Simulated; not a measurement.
# Ca3Sn2N: a trial structure relaxed, part 2 of 3

Where does this trial cell of Ca3Sn2N go when cell and atoms are let free?

DFT PBE, scalar-relativistic, plane waves, PAW. Earlier steps stand in the parts before.

### 3 A loose first relaxation

input.yaml reads:

```yaml
crystal:
  lattice:
    - [5.30398328, 0.0, 0.0]
    - [-2.65199164, 4.59338426, 0.0]
    - [0.0, 0.0, 6.28021154]
  atoms:
    - { symbol: Ca, position: [0.5, 0.0, 0.5] }
    - { symbol: Ca, position: [0.0, 0.5, 0.5] }
    - { symbol: Ca, position: [0.5, 0.5, 0.5] }
    - { symbol: Sn, position: [0.0, 0.0, 0.74898798] }
    - { symbol: Sn, position: [0.0, 0.0, 0.25101202] }
    - { symbol: "N", position: [0.0, 0.0, 0.5] }
basis:
  ecutwfc: 420
kpoints:
  mp_grid: { grid: [6, 6, 4] }
hamiltonian:
  xc: pbe
scf:
  occupations: { method: gaussian, width: 0.1 }
  lower_state_search: "off"
output:
  forces: true
  stress: true
  eigenvalues: true
relax:
  adjacent_minimum: "off"
  f_tol: 0.04
  max_steps: 70
  cell: { stress_tol: 0.4 }
```

Command:

```console
dft run input.yaml --threads 1 --pin off --max-ram 2560MiB --backend cpu --events-out ev --progress --plain --runs-dir out
```

The program printed:

```text
Warning: RAYON_NUM_THREADS=1 ignored (pool sized by the plan → 1); use --threads N
Engine: dft, aarch64-unknown-linux-gnu
Pseudopotentials: kind: paw
Pseudopotential: Ca, paw, valence charge 10, recommended cutoff 420 eV (normal), Ca.paw
Pseudopotential: Sn, paw, valence charge 14, recommended cutoff 420 eV (normal), Sn.paw
Pseudopotential: N, paw, valence charge 5, recommended cutoff 420 eV (normal), N.paw
Functional definition: PBE
  parameter kappa = 0.804
  parameter beta = 0.06672455060314922
  exchange = pbe_x(kappa = kappa, mu = beta*pi^2/3)
  correlation = pbe_c(beta = beta)
Crystal: 6 atoms, lattice volume = 153.006 Å³
Basis set: ecut = 420 eV, 2991 PW (Γ), exchange–correlation on 72×72×90 points (8 copies of the dense FFT grid, shifted against one another)
Bands: 38, of which v1, the nominal top of the filled ones, is band 32 counted from 1 (31 counted from 0)
Symmetry: 24 space group operations
Space group: P6/mmm (ITA 191), of the structure as read, at distance tolerance 5.3e-5 Å
k-points: 21 of 144
Non-local potential: Ca, projectors of the file, l = 0: 3, l = 1: 2, l = 2: 2
Non-local potential: Sn, projectors of the file, l = 0: 2, l = 1: 2, l = 2: 2, l = 3: 2
Non-local potential: N, projectors of the file, l = 0: 2, l = 1: 2, l = 2: 1
PAW form: soft (Blöchl's): semilocal exchange-correlation on the pseudo side does not see the compensation charge
PAW one-centre angular grid: Ca, 110 points (default); XC on 64 Gauss nodes
PAW one-centre angular grid: Sn, 590 points (default); XC on 64 Gauss nodes
PAW one-centre angular grid: N, 110 points (default); XC on 64 Gauss nodes
Initial density: superposition of atomic densities (neutral atoms: chi_scale 0, normalization atom), corrected by the library's trained network
Initial wavefunctions: pseudopotential atomic-orbital guess
Functional: x = pbe(κ = 0.804, μ = 0.2195149727645171), c = pbe(β = 0.06672455060314922)
SCF iter   1: F=—  HF=-17866.790202 eV  |F-HF|=—  |Δ(HF+E_count)|=         —  Δρ=1.23e-2  dr2=9.97e-1  ethr=1.77e-3  ⟨swp⟩=10.4  Hψ=4580  notcnv=0
preconditioner: auto → LDOS  [metal: Δε(μ)=0.053 eV  Ē_g=17.914 eV  σ=0.100 eV  W_gap=0.29  n_scr=22 (ndim 8)  ℏωp=22.7 eV  f_vac=0.159  D(μ)=3.52/eV (n_scr^D=22)  β→1.0]
SCF iter   2: F=—  HF=-17866.956909 eV  |F-HF|=—  |Δ(HF+E_count)|=   1.67e-1  Δρ=2.09e-2  dr2=2.45e0  ethr=1.58e-3  ⟨swp⟩=3.5  Hψ=1701  notcnv=0  defer=19  recentre
SCF iter   3: F=—  HF=-17866.623931 eV  |F-HF|=—  |Δ(HF+E_count)|=   3.33e-1  Δρ=4.22e-3  dr2=8.23e-2  ethr=1.58e-3  ⟨swp⟩=3.1  Hψ=1653  notcnv=0  defer=15
SCF iter   4: F=—  HF=-17866.614625 eV  |F-HF|=—  |Δ(HF+E_count)|=   9.31e-3  Δρ=1.24e-3  dr2=3.04e-3  ethr=1.31e-4  ⟨swp⟩=2.0  Hψ=1149  notcnv=0  defer=15
SCF iter   5: F=—  HF=-17866.614877 eV  |F-HF|=—  |Δ(HF+E_count)|=   2.52e-4  Δρ=5.71e-4  dr2=5.66e-4  ethr=4.82e-6  ⟨swp⟩=2.0  Hψ=1347  notcnv=0  defer=15
SCF iter   6: F=—  HF=-17866.615002 eV  |F-HF|=—  |Δ(HF+E_count)|=   1.25e-4  Δρ=2.46e-4  dr2=1.07e-4  ethr=8.99e-7  ⟨swp⟩=3.0  Hψ=1420  notcnv=0  defer=15
SCF iter   7: F=—  HF=-17866.615019 eV  |F-HF|=—  |Δ(HF+E_count)|=   1.72e-5  Δρ=3.34e-5  dr2=1.44e-6  ethr=1.69e-7  ⟨swp⟩=3.0  Hψ=1563  notcnv=0  defer=15
SCF iter   8: F=—  HF=-17866.613951 eV  |F-HF|=—  |Δ(HF+E_count)|=   1.07e-3  Δρ=3.02e-5  dr2=8.69e-7  ethr=2.29e-9  ⟨swp⟩=3.0  Hψ=1799  notcnv=0  defer=15
SCF iter   9: F=-17866.613951 eV  HF=-17866.613951 eV  |F-HF|=6.48e-10  |Δ(HF+E_count)|=   8.53e-8  Δρ=7.87e-6  dr2=6.21e-8  ethr=1.59e-10  ⟨swp⟩=10.1  Hψ=4364  notcnv=0
SCF 1 converged in 9 iterations: F = -17866.613951 eV  dr2 = 6.21e-8
relax step   1: F+E_penalty+E_count = -17866.61395080 eV  Δ(F+E_penalty+E_count) = +0.000e0 eV  max|allowed force component| = 2.949e1 eV/Å  Δτ_max = 0.0000 Å  P = +45.173 GPa  Ω = 153.006 Å³  (9 SCF iters, dr2 threshold 1.00e-7 eV, accepted)
Crystal: 6 atoms, lattice volume = 162.456 Å³
Basis set: ecut = 420 eV, 3099 PW (Γ), exchange–correlation on 72×72×90 points (8 copies of the dense FFT grid, shifted against one another)
Initial density: handed on by an earlier stage of this run
Initial wavefunctions: those handed on with the density
iter 1 solved again at ethr=2.50e-3 eV; its pass at ethr=3.10e-3 eV (dr2=1.58e0 eV) is discarded
SCF iter   1: F=—  HF=-17875.839629 eV  |F-HF|=—  |Δ(HF+E_count)|=         —  Δρ=3.55e-2  dr2=1.59e0  ethr=2.50e-3  ⟨swp⟩=1.0  Hψ=4298  notcnv=0
preconditioner: auto → LDOS  [metal: Δε(μ)=0.050 eV  Ē_g=17.326 eV  σ=0.100 eV  W_gap=0.26  n_scr=22 (ndim 8)  ℏωp=21.6 eV  f_vac=0.142  D(μ)=5.18/eV (n_scr^D=40)  β→1.0]
SCF iter   2: F=—  HF=-17875.574892 eV  |F-HF|=—  |Δ(HF+E_count)|=   2.65e-1  Δρ=1.47e-2  dr2=3.01e-1  ethr=2.50e-3  ⟨swp⟩=2.7  Hψ=1368  notcnv=0
SCF iter   3: F=—  HF=-17875.544828 eV  |F-HF|=—  |Δ(HF+E_count)|=   3.01e-2  Δρ=6.15e-3  dr2=5.05e-2  ethr=4.78e-4  ⟨swp⟩=2.6  Hψ=1548  notcnv=0  defer=15
SCF iter   4: F=—  HF=-17875.535923 eV  |F-HF|=—  |Δ(HF+E_count)|=   8.90e-3  Δρ=2.32e-3  dr2=1.03e-2  ethr=8.02e-5  ⟨swp⟩=2.0  Hψ=1253  notcnv=0  defer=15
SCF iter   5: F=—  HF=-17875.534374 eV  |F-HF|=—  |Δ(HF+E_count)|=   1.55e-3  Δρ=4.72e-4  dr2=3.43e-4  ethr=1.63e-5  ⟨swp⟩=2.5  Hψ=1174  notcnv=0  defer=15
SCF iter   6: F=—  HF=-17875.534122 eV  |F-HF|=—  |Δ(HF+E_count)|=   2.51e-4  Δρ=1.09e-4  dr2=1.98e-5  ethr=5.44e-7  ⟨swp⟩=2.0  Hψ=1230  notcnv=0  defer=15
SCF iter   7: F=—  HF=-17875.534127 eV  |F-HF|=—  |Δ(HF+E_count)|=   5.32e-6  Δρ=3.15e-5  dr2=2.11e-6  ethr=3.14e-8  ⟨swp⟩=2.0  Hψ=1208  notcnv=0  defer=15
SCF iter   8: F=-17875.534128 eV  HF=-17875.534128 eV  |F-HF|=4.87e-8  |Δ(HF+E_count)|=   9.97e-7  Δρ=1.07e-5  dr2=2.38e-7  ethr=9.52e-10  ⟨swp⟩=10.4  Hψ=3916  notcnv=0
SCF 2 converged in 8 iterations: F = -17875.534128 eV  dr2 = 2.38e-7
relax step   2: F+E_penalty+E_count = -17875.53412844 eV  Δ(F+E_penalty+E_count) = -8.920e0 eV  max|allowed force component| = 7.407e0 eV/Å  Δτ_max = 0.1988 Å  P = +19.450 GPa  Ω = 162.456 Å³  energy of the carried Pulay correction = -1.061e-2 eV  (8 SCF iters, dr2 threshold 6.00e-7 eV, accepted)
Crystal: 6 atoms, lattice volume = 180.240 Å³
Basis set: ecut = 420 eV, 3527 PW (Γ), exchange–correlation on 72×72×90 points (8 copies of the dense FFT grid, shifted against one another)
iter 1 solved again at ethr=1.48e-3 eV; its pass at ethr=3.10e-3 eV (dr2=9.32e-1 eV) is discarded
SCF iter   1: F=—  HF=-17877.715740 eV  |F-HF|=—  |Δ(HF+E_count)|=         —  Δρ=1.21e-2  dr2=9.42e-1  ethr=1.48e-3  ⟨swp⟩=1.0  Hψ=4386  notcnv=0
preconditioner: auto → LDOS  [metal: Δε(μ)=0.042 eV  Ē_g=4.804 eV  σ=0.100 eV  W_gap=0.23  n_scr=40 (ndim 8)  ℏωp=11.4 eV  f_vac=0.155  D(μ)=3.41/eV (n_scr^D=20)  β→1.0]
SCF iter   2: F=—  HF=-17877.563271 eV  |F-HF|=—  |Δ(HF+E_count)|=   1.52e-1  Δρ=7.41e-3  dr2=1.47e-1  ethr=1.48e-3  ⟨swp⟩=3.1  Hψ=1231  notcnv=0
SCF iter   3: F=—  HF=-17877.539184 eV  |F-HF|=—  |Δ(HF+E_count)|=   2.41e-2  Δρ=3.24e-3  dr2=3.21e-2  ethr=2.33e-4  ⟨swp⟩=2.6  Hψ=1514  notcnv=0  defer=13
SCF iter   4: F=—  HF=-17877.534286 eV  |F-HF|=—  |Δ(HF+E_count)|=   4.90e-3  Δρ=1.18e-3  dr2=4.95e-3  ethr=5.10e-5  ⟨swp⟩=2.0  Hψ=1012  notcnv=0  defer=13
SCF iter   5: F=—  HF=-17877.533650 eV  |F-HF|=—  |Δ(HF+E_count)|=   6.36e-4  Δρ=2.93e-4  dr2=2.35e-4  ethr=7.85e-6  ⟨swp⟩=2.0  Hψ=972  notcnv=0  defer=13
SCF iter   6: F=—  HF=-17877.533306 eV  |F-HF|=—  |Δ(HF+E_count)|=   3.44e-4  Δρ=1.03e-4  dr2=3.22e-5  ethr=3.74e-7  ⟨swp⟩=2.0  Hψ=1214  notcnv=0  defer=12
SCF iter   7: F=—  HF=-17877.533326 eV  |F-HF|=—  |Δ(HF+E_count)|=   2.03e-5  Δρ=3.45e-5  dr2=1.90e-6  ethr=5.11e-8  ⟨swp⟩=2.0  Hψ=1196  notcnv=0  defer=12
SCF iter   8: F=-17877.533330 eV  HF=-17877.533329 eV  |F-HF|=2.92e-7  |Δ(HF+E_count)|=   2.80e-6  Δρ=1.01e-5  dr2=1.15e-7  ethr=9.52e-10  ⟨swp⟩=9.6  Hψ=3691  notcnv=0
SCF 3 converged in 8 iterations: F = -17877.533330 eV  dr2 = 1.15e-7
relax step   3: F+E_penalty+E_count = -17877.53332952 eV  Δ(F+E_penalty+E_count) = -1.999e0 eV  max|allowed force component| = 3.683e0 eV/Å  Δτ_max = 0.0115 Å  P = +10.642 GPa  Ω = 180.240 Å³  energy of the carried Pulay correction = -2.895e-2 eV  (8 SCF iters, dr2 threshold 6.00e-7 eV, accepted)
[... from here on, the SCF cycles and remarks between the steps are left out ...]
relax step   4: F+E_penalty+E_count = -17878.72568892 eV  Δ(F+E_penalty+E_count) = -1.192e0 eV  max|allowed force component| = 9.456e-1 eV/Å  Δτ_max = 0.0214 Å  P = +3.855 GPa  Ω = 206.396 Å³  energy of the carried Pulay correction = -5.267e-2 eV  (8 SCF iters, dr2 threshold 6.00e-7 eV, accepted)
relax step   5: F+E_penalty+E_count = -17879.03975184 eV  Δ(F+E_penalty+E_count) = -3.141e-1 eV  max|allowed force component| = 1.836e-2 eV/Å  Δτ_max = 0.0172 Å  P = +1.269 GPa  Ω = 229.070 Å³  energy of the carried Pulay correction = -7.066e-2 eV  (8 SCF iters, dr2 threshold 6.00e-7 eV, accepted)
relax step   6: F+E_penalty+E_count = -17879.09979519 eV  Δ(F+E_penalty+E_count) = -6.004e-2 eV  max|allowed force component| = 4.198e-1 eV/Å  Δτ_max = 0.0082 Å  P = -0.601 GPa  Ω = 248.982 Å³  energy of the carried Pulay correction = -8.484e-2 eV  (7 SCF iters, dr2 threshold 6.00e-7 eV, accepted)
relax step   7: F+E_penalty+E_count = -17879.11277596 eV  Δ(F+E_penalty+E_count) = -1.298e-2 eV  max|allowed force component| = 1.671e-1 eV/Å  Δτ_max = 0.0109 Å  P = -0.111 GPa  Ω = 245.978 Å³  energy of the carried Pulay correction = -8.279e-2 eV  (5 SCF iters, dr2 threshold 6.00e-7 eV, accepted)
relax step   8: F+E_penalty+E_count = -17879.11520736 eV  Δ(F+E_penalty+E_count) = -2.431e-3 eV  max|allowed force component| = 4.587e-2 eV/Å  Δτ_max = 0.0046 Å  P = +0.010 GPa  Ω = 246.996 Å³  energy of the carried Pulay correction = -8.349e-2 eV  (6 SCF iters, dr2 threshold 6.00e-7 eV, accepted)
relax step   9: F+E_penalty+E_count = -17879.11582617 eV  Δ(F+E_penalty+E_count) = -6.188e-4 eV  max|allowed force component| = 2.257e-4 eV/Å  Δτ_max = 0.0010 Å  P = +0.000 GPa  Ω = 246.608 Å³  energy of the carried Pulay correction = -8.322e-2 eV  (5 SCF iters, dr2 threshold 1.32e-7 eV, accepted)
relax step  10: F+E_penalty+E_count = -17879.42629194 eV  Δ(F+E_penalty+E_count) = -3.105e-1 eV  max|allowed force component| = 3.321e-2 eV/Å  Δτ_max = 0.0000 Å  P = +1.361 GPa  Ω = 246.608 Å³  stress off target by 1.38e0 GPa  SCF on the basis re-selected at this cell (its energy is not comparable with the rows above)  (7 SCF iters)
relax step  11: F+E_penalty+E_count = -17879.53609066 eV  Δ(F+E_penalty+E_count) = -1.098e-1 eV  max|allowed force component| = 2.441e-2 eV/Å  Δτ_max = 0.0688 Å  P = +0.354 GPa  Ω = 269.998 Å³  energy of the carried Pulay correction = -9.894e-3 eV  (8 SCF iters, dr2 threshold 6.00e-7 eV, accepted)
relax step  12: F+E_penalty+E_count = -17879.54040578 eV  Δ(F+E_penalty+E_count) = -4.315e-3 eV  max|allowed force component| = 2.818e-2 eV/Å  Δτ_max = 0.0294 Å  P = -0.095 GPa  Ω = 284.457 Å³  energy of the carried Pulay correction = -1.893e-2 eV  (7 SCF iters, dr2 threshold 4.87e-7 eV, accepted)
Basis set: ecut = 420 eV, 5523 PW (Γ), exchange–correlation on 90×90×108 points (8 copies of the dense FFT grid, shifted against one another)
iter 1 solved again at ethr=4.16e-6 eV; its pass at ethr=3.10e-3 eV (dr2=2.62e-3 eV) is discarded
SCF iter   1: F=—  HF=-17879.558925 eV  |F-HF|=—  |Δ(HF+E_count)|=         —  Δρ=3.27e-4  dr2=9.18e-5  ethr=4.16e-6  ⟨swp⟩=3.4  Hψ=6320  notcnv=0
preconditioner: auto → LDOS  [metal: Δε(μ)=0.044 eV  Ē_g=3.896 eV  σ=0.100 eV  W_gap=0.24  n_scr=52 (ndim 8)  ℏωp=9.1 eV  f_vac=0.232  D(μ)=3.09/eV (n_scr^D=20)  β→1.0]
SCF iter   2: F=—  HF=-17879.559264 eV  |F-HF|=—  |Δ(HF+E_count)|=   3.38e-4  Δρ=2.75e-4  dr2=2.86e-4  ethr=1.46e-7  ⟨swp⟩=3.0  Hψ=1289  notcnv=0
SCF iter   3: F=—  HF=-17879.559212 eV  |F-HF|=—  |Δ(HF+E_count)|=   5.15e-5  Δρ=5.30e-5  dr2=1.43e-5  ethr=1.46e-7  ⟨swp⟩=2.9  Hψ=989  notcnv=0
SCF iter   4: F=—  HF=-17879.559210 eV  |F-HF|=—  |Δ(HF+E_count)|=   2.25e-6  Δρ=8.82e-6  dr2=2.81e-7  ethr=2.28e-8  ⟨swp⟩=2.0  Hψ=919  notcnv=0
SCF iter   5: F=—  HF=-17879.559209 eV  |F-HF|=—  |Δ(HF+E_count)|=   6.38e-7  Δρ=1.18e-6  dr2=4.01e-9  ethr=4.46e-10  ⟨swp⟩=2.0  Hψ=1207  notcnv=0
SCF iter   6: F=-17879.559209 eV  HF=-17879.559209 eV  |F-HF|=8.37e-11  |Δ(HF+E_count)|=  8.19e-10  Δρ=2.67e-7  dr2=2.01e-10  ethr=6.10e-12  ⟨swp⟩=6.2  Hψ=2906  notcnv=0
SCF 13 converged in 6 iterations: F = -17879.559209 eV  dr2 = 2.01e-10
relax step  13: F+E_penalty+E_count = -17879.55920913 eV  Δ(F+E_penalty+E_count) = -1.880e-2 eV  max|allowed force component| = 2.741e-2 eV/Å  Δτ_max = 0.0000 Å  P = -0.085 GPa  Ω = 284.457 Å³  stress off target by 9.08e-2 GPa  SCF on the basis re-selected at this cell (its energy is not comparable with the rows above)  (6 SCF iters)
basis re-selected at this cell: Δ(F+E_penalty+E_count) = -1.880e-2 eV, ΔP = +0.010 GPa vs the last step (what re-selecting the basis moved, of the pressure what is left beyond the Pulay correction that the steps carried, after the strain that the cell walked since its last selection, with what the two solves' SCF thresholds leave and, on support functions, any second-order correction that the steps lacked; it is no measure of the basis error at this ecutwfc). The dense FFT grid was sized anew with the basis: this SCF ran on 45×45×54 points, the steps before it on 45×45×50, so part of this shift can come from that change (see relax.cell in the input reference). This SCF's stress stands 9.08e-2 GPa from its target on what of the cell is left free (relax.cell.stress_tol is 4.00e-1 GPa) and its largest allowed force component is 2.74e-2 eV/Å (relax.f_tol is 4.00e-2 eV/Å): within both
SCF converged after 6 iterations
Free energy (F): -17879.559209 eV
Harris-Foulkes:  -17879.559209 eV  (|F-HF|=8.37e-11)
Internal energy: -17879.543765 eV  (E = F + TS)
E sigma→0 (E₀):  -17879.551487 eV
Entropy (-TS):   -0.015444 eV (-2.574 meV/atom)
Fermi energy:    2.984804 eV
--- Per-component energies (eV) ---
  E_band       = -976.374374
  E_kinetic    = 1326.685580
  E_local      = -7452.299578  (includes V_loc(G=0)·N_el)
  E_nonlocal   = 173.170126
  E_hartree    = 3335.163759
  E_xc         = -1230.207367
  E_vxc        = -772.751908  (∫ρ·V_xc dr)
  E_paw        = -10973.540753  (= ΣΔE_a)
  E_vpaw       = -921.506174  (= ΣTr[D̂ρ^β])
  E_aug_tail   = 0.000069  (compensation charges beyond the density's cutoff)
  E_ewald      = -3058.515602
  E_smearing   = -0.015444  (= −TS)
  E_closure    = 0.000000  (closes the sum)
  Σ components = -17879.559209   (vs F -17879.559209, Δ=0.00e0)
--- Forces (eV/Å), atoms counted from 1 ---
  atom   1  Ca     0.00000000    -0.00000000     0.00000000
  atom   2  Ca    -0.00000000    -0.00000000     0.00000000
  atom   3  Ca     0.00000000     0.00000000     0.00000000
  atom   4  Sn     0.00000000     0.00000000    -0.02740904
  atom   5  Sn    -0.00000000    -0.00000000     0.02740904
  atom   6  N     -0.00000000     0.00000000     0.00000000
  max |Σ_I F_I| component: 2.89e-29 eV/Å
--- Stress (GPa, compression-positive) ---
       -0.090823       0.000000      -0.000000
        0.000000      -0.090823      -0.000000
       -0.000000      -0.000000      -0.073243
  P = ⅓ Tr σ = -0.0850 GPa (-0.850 kbar)
--- Band table (eV; the first three rows and the last of 21) ---
  k-point 0: bands = ["-39.2185", "-39.1497", "-39.1497", "-20.5509", "-20.3210", "-20.3210", "-20.2003", "-20.1279", "-20.1279", "-20.0411", "-19.9846", "-19.9846", "-18.0964", "-17.9612", "-17.9145", "-17.9145", "-17.9132", "-17.9132", "-17.8888", "-17.8888", "-17.8711", "-17.8711", "-11.1605", "-4.3791", "-2.5788", "-0.2468", "-0.2468", "0.8481", "1.4679", "2.8333", "2.8333", "3.3754", "3.3754", "3.5056", "3.6961", "4.2149", "4.2149", "4.5501"]
  k-point 1: bands = ["-39.2185", "-39.1497", "-39.1497", "-20.5509", "-20.3210", "-20.3210", "-20.2003", "-20.1279", "-20.1279", "-20.0411", "-19.9846", "-19.9846", "-18.0842", "-17.9738", "-17.9143", "-17.9143", "-17.9134", "-17.9134", "-17.8863", "-17.8863", "-17.8737", "-17.8737", "-11.1603", "-4.4948", "-2.1881", "-0.2323", "-0.2323", "0.5872", "1.0861", "2.6803", "2.6803", "3.3808", "3.3808", "3.4947", "3.8994", "4.4946", "4.4946", "4.5372"]
  k-point 2: bands = ["-39.2185", "-39.1497", "-39.1497", "-20.5509", "-20.3210", "-20.3210", "-20.2003", "-20.1279", "-20.1279", "-20.0411", "-19.9846", "-19.9846", "-18.0683", "-17.9902", "-17.9139", "-17.9139", "-17.9137", "-17.9137", "-17.8803", "-17.8803", "-17.8797", "-17.8797", "-11.1599", "-4.5891", "-1.6686", "-0.2173", "-0.2173", "-0.0456", "1.0172", "2.5560", "2.5560", "3.3863", "3.3863", "3.4841", "4.1088", "4.2969", "4.7158", "4.7886"]
  k-point 20: bands = ["-39.1842", "-39.1842", "-39.1497", "-20.3336", "-20.3336", "-20.2536", "-20.1642", "-20.1642", "-20.1279", "-20.1216", "-20.1216", "-20.0582", "-18.0678", "-17.9902", "-17.9141", "-17.9141", "-17.9134", "-17.9134", "-17.8810", "-17.8810", "-17.8795", "-17.8795", "-11.1303", "-4.5885", "-1.4833", "-0.6635", "-0.6635", "0.0141", "2.3294", "2.3294", "2.3792", "2.3792", "4.1866", "4.1866", "4.3196", "4.3245", "4.3245", "4.7630"]
--- Relaxed structure (11 steps of the walk, 11 accepted, 2 SCFs on fresh bases) ---
  F+E_penalty+E_count = -17879.55920913 eV   max|allowed force component| = 2.741e-2 eV/Å   (the final SCF, on the basis selected at the relaxed cell)
  cell:  # Å, volume = 284.4573 Å³
    - [6.491563929400898, 0.0, 0.0]
    - [-3.245781964700449, 5.621859273151909, 0.0]
    - [0.0, 0.0, 7.794491840061538]
  atoms:
    - { symbol: Ca, position: [0.49999999999999994, -1.8167356643925245e-34, 0.5] }
    - { symbol: Ca, position: [2.7755575615628914e-17, 0.5, 0.5] }
    - { symbol: Ca, position: [0.5, 0.5, 0.5] }
    - { symbol: Sn, position: [-8.092391687009711e-37, 1.387602523357476e-37, 0.763872224396754] }
    - { symbol: Sn, position: [-1.377789001695422e-35, 3.495620979743307e-35, 0.23612777560324608] }
    - { symbol: N, position: [-1.4445501659582742e-34, 2.796815249947549e-35, 0.5] }
```

Run time: 2.1 min. Hardware: 1 thread of Arm Neoverse V1, shared host; peak memory 0.56 GiB.

Relaxation path:

```
step  E - E(step 1) (eV/cell)  largest force component (eV/Å)  pressure (GPa)  volume (Å³)
   1                   0.0000                         29.4897           45.17       153.01
   2                  -8.9202                          7.4069           19.45       162.46
   3                 -10.9194                          3.6833           10.64       180.24
   4                 -12.1117                          0.9456            3.85       206.40
   5                 -12.4258                          0.0184            1.27       229.07
   6                 -12.4858                          0.4198           -0.60       248.98
   7                 -12.4988                          0.1671           -0.11       245.98
   8                 -12.5013                          0.0459            0.01       247.00
   9                 -12.5019                          0.0002            0.00       246.61
  10                 -12.8123                          0.0332            1.36       246.61
  11                 -12.9221                          0.0244            0.35       270.00
  12                 -12.9265                          0.0282           -0.09       284.46
  13                 -12.9453                          0.0274           -0.08       284.46
```

Step 1 is the start. Steps 10, 13 each repeat the geometry before them on a plane-wave basis chosen anew, so the energy can jump there without any move.

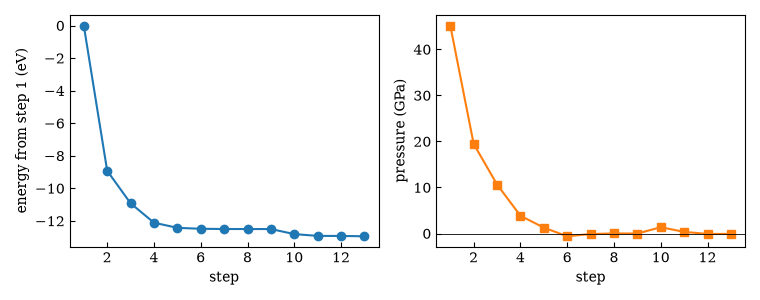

Energy and pressure along the relaxation.

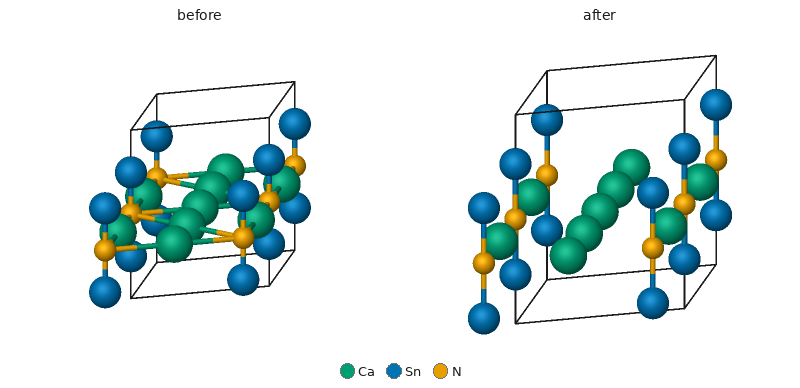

Before and after, at one scale.

|  | before | after | change |
| --- | --- | --- | --- |
| a (Å) | 5.304 | 6.492 | +22.4 % |
| b (Å) | 5.304 | 6.492 | +22.4 % |
| c (Å) | 6.280 | 7.794 | +24.1 % |
| volume (Å³/atom) | 25.50 | 47.41 | +85.9 % |
| shortest distance (Å) | 1.564 | 2.057 | +31.5 % |
| space group (0.01 Å) | P6/mmm | P6/mmm | same |

Forces and stress were held to the start's 24 operations: a distortion of lower symmetry was not tested.

(Part 2 of 3 ends here.)
